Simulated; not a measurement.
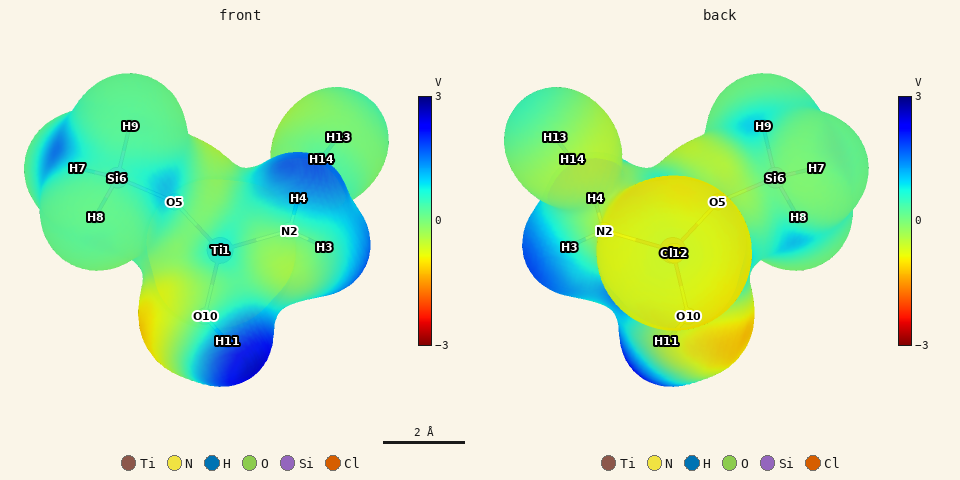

ClH6NO2SiTi···H2. The electrostatic potential painted on the density surface at 0.002 e/bohr³, seen from the front and from behind; the colour scale runs from red (negative) to blue (positive).

Theory: RKS PBE/def2-SVP.

```json
{"atom": "Ti", "x (Å)": "-0.0540", "y (Å)": "-0.3057", "z (Å)": "-0.0248"}
{"atom": "N", "x (Å)": "0.0328", "y (Å)": "-0.0039", "z (Å)": "1.8232"}
{"atom": "H", "x (Å)": "-0.7855", "y (Å)": "0.1090", "z (Å)": "2.4335"}
{"atom": "H", "x (Å)": "0.8859", "y (Å)": "-0.0679", "z (Å)": "2.3897"}
{"atom": "O", "x (Å)": "1.5916", "y (Å)": "-0.7704", "z (Å)": "-0.5516"}
{"atom": "Si", "x (Å)": "2.9319", "y (Å)": "-0.8821", "z (Å)": "-1.5678"}
{"atom": "H", "x (Å)": "2.7136", "y (Å)": "-1.9761", "z (Å)": "-2.5751"}
{"atom": "H", "x (Å)": "3.1498", "y (Å)": "0.4268", "z (Å)": "-2.2792"}
{"atom": "H", "x (Å)": "4.1404", "y (Å)": "-1.2051", "z (Å)": "-0.7330"}
{"atom": "O", "x (Å)": "-0.5718", "y (Å)": "1.1976", "z (Å)": "-0.8592"}
{"atom": "H", "x (Å)": "-0.8546", "y (Å)": "2.0509", "z (Å)": "-0.4871"}
{"atom": "Cl", "x (Å)": "-1.5799", "y (Å)": "-1.8940", "z (Å)": "-0.4142"}
{"atom": "H", "x (Å)": "-0.3603", "y (Å)": "-3.0324", "z (Å)": "3.4347"}
{"atom": "H", "x (Å)": "-0.3351", "y (Å)": "-2.4775", "z (Å)": "2.9001"}
```

Where is the surface potential most negative and most positive?

Answer. The most negative region (about −1.2 V) lies over O10, the most positive (about +2.5 V) over H11. O10 is a likely acceptor of a hydrogen bond.

Cost: a run of the PBE/def2-SVP relaxation behind this (14 atoms in its input) needed 50 s (wall time) on 4 threads of Intel Xeon 6975P-C (Granite Rapids), with a peak memory of 0.26 GiB. The command was `dft run input.yaml --threads 4 --pin off --max-ram 5120MiB --backend cpu --events-out ev --progress --plain --runs-dir out`. The host was shared with other jobs. The program was a development build.
